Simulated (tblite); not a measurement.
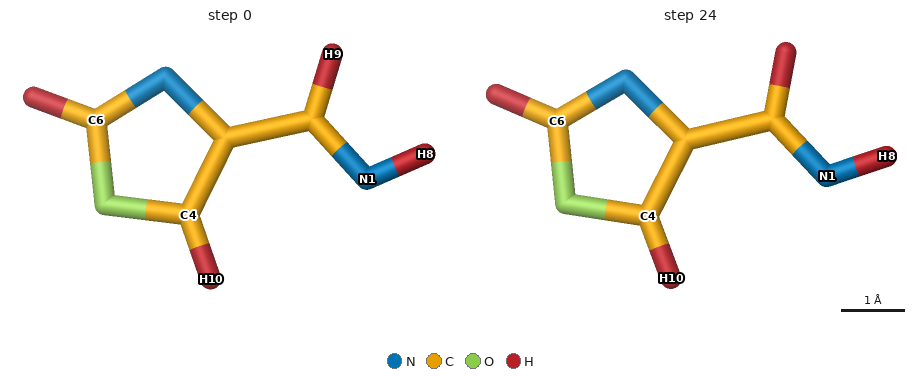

The structure of C$_{4}$H$_{4}$N$_{2}$O before (left) and after (right) a relaxation, at one scale.

A stick model, seen face on.

The calculation used GFN2-xTB geometry optimisation, gas phase in tblite 0.8.0. 

What changed between the two?

An H atom moves most after the best rigid fit: 0.11 Å. Largest moves by element: H 0.11 Å, N 0.05 Å, C 0.03 Å, O 0.02 Å. Among the contacts that change: C–N 1.304 → 1.260 Å, C–N 1.321 → 1.287 Å, C–C 1.424 → 1.447 Å, C–H 1.091 → 1.069 Å. Bond angles that change, for instance: C–N–H 109.2° → 115.0°, N–C–H 120.6° → 126.0°, C–C–H 119.0° → 113.6°. The energy falls by 0.184 eV in 24 geometry steps. Cost: 0.15 s on 1 thread of Arm Neoverse N1, with other jobs on the host.
